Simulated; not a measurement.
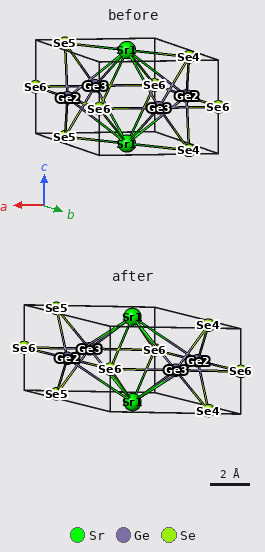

The structure of crystalline SrGe₂Se₃ (built on the CeAl2Cu3-65 type type) before (top) and after (bottom) a relaxation, at one scale.

A ball-and-stick model of the cell of the calculation, seen from a free direction.

Theory: DFT, PBEsol, plane waves, PAW.

The input:
```yaml
crystal:
  lattice:
    - [3.17122601, -5.30347205, 0.0]
    - [3.17122601, 5.30347205, 0.0]
    - [0.0, 0.0, 4.95862704]
  atoms:
    - { symbol: Sr, position: [0.5, 0.5, 0.0] }
    - { symbol: Ge, position: [0.0, 0.5, 0.5] }
    - { symbol: Ge, position: [0.5, 0.0, 0.5] }
    - { symbol: Se, position: [0.16106691, 0.83893309, 0.0] }
    - { symbol: Se, position: [0.83893309, 0.16106691, 0.0] }
    - { symbol: Se, position: [0.0, 0.0, 0.5] }
kpoints:
  mp_grid: { grid: [4, 4, 4] }
hamiltonian:
  xc: pbesol
scf:
  occupations: { method: fermi_dirac, width: 0.03 }
relax:
  f_tol: 0.01
  cell: {}
  max_steps: 120
```

Run as
```bash
dft run input.yaml --threads 2 --pin off --max-ram 2211MiB --backend cpu --events-out ev --progress --plain --runs-dir out
```

**What changed between the two?**

Over 14 accepted moves (17 points after the start) the energy falls by 1.340 eV per cell of the calculation. The largest force component goes from 0.62 to 0.00035 eV/Å. The pressure goes from −6.98 to 0.02 GPa. The line search rejected the trial step at point 6 of the run, counted from 0. The SCF was repeated twice at an unchanged geometry on a basis and grid sized afresh for the cell, which shifted the energy by 9.7 meV per cell of the calculation at most. The largest moves relative to the cell, 0.15 Å, are those of Se4 and Se5. Se4 goes along [−1 1 0]. Ge and Sr stay in place. The drawn cell changes as follows: a = b 6.179 → 6.777 Å (+9.7 %), c 4.959 → 4.530 Å (−8.6 %), γ 118.2° → 135.9°; the volume changes by −13.2 %. Among the contacts that change: Sr1–Se4 3.595 → 4.407 Å, Ge2–Ge3 3.171 → 2.544 Å, Sr1–Se6 4.025 → 3.406 Å, Sr1–Se4 (another image) 3.602 → 3.160 Å. Bond angles that change, for instance: Se4–Sr1–Se4 123.4° → 107.2°, Sr1–Se5–Sr1 123.4° → 107.2°, Se4–Sr1–Se5 56.6° → 72.8°. The space group stays Cmmm (No. 65). Cost: 2.5 min on 2 threads of Arm Neoverse N1 (shared host), peak memory 0.55 GiB.
